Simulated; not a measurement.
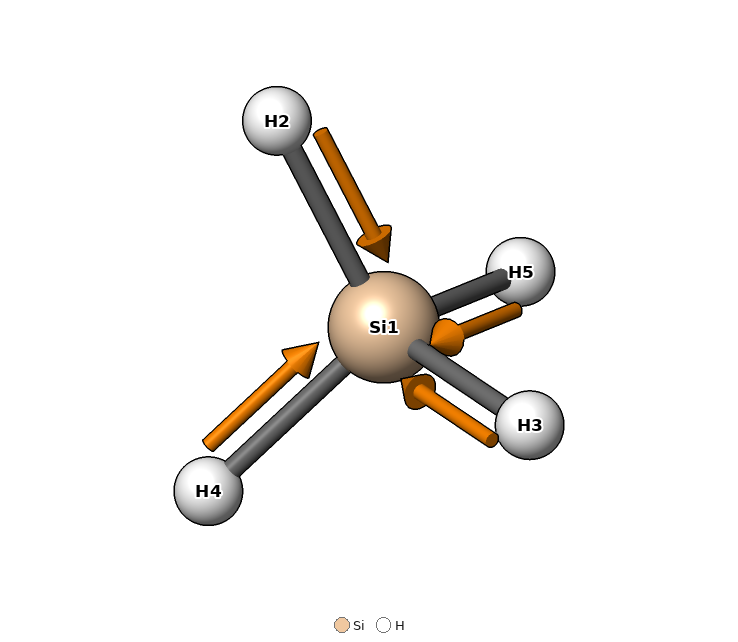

The arrows show one normal mode. Harmonic vibrations computed with RKS PBE0-D4/def2-TZVP at a stationary point of the same level.

What kind of motion is it?

Mostly in-phase stretching of 4 Si–H bonds.

At what wavenumber does it lie?

2235 cm⁻¹; it is mode 6 of 9 counted from the lowest.

The PBE0-D4/def2-TZVP vibrational analysis behind this (5 atoms in its input) took 2.5 s of wall time on 4 threads of Arm Neoverse V2. The host was shared, and the program was a development build.
